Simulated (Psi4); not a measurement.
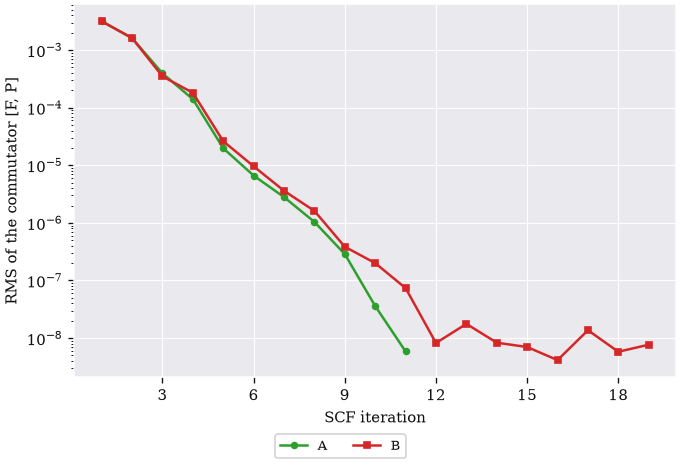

Two SCF runs that differ in one setting.
C2H3B (SMILES BC#C); Psi4, RHF MP2-F12, aug-cc-pVDZ.

A: usual settings
B: damping_percentage set to 10

Which runs converged, and in how many iterations?

Answer. Run A converged in 11 iterations. Run B converged in 19 iterations. Damping keeps part of the old density at each step, which slows an SCF that didn't need it. Both end at the same energy within 1 meV.

Two timed runs behind this (inputs of 6 atoms) needed 15 s of wall time each, on one thread of Intel Xeon Platinum 8488C (Sapphire Rapids). The hosts were shared, so the times are rough.
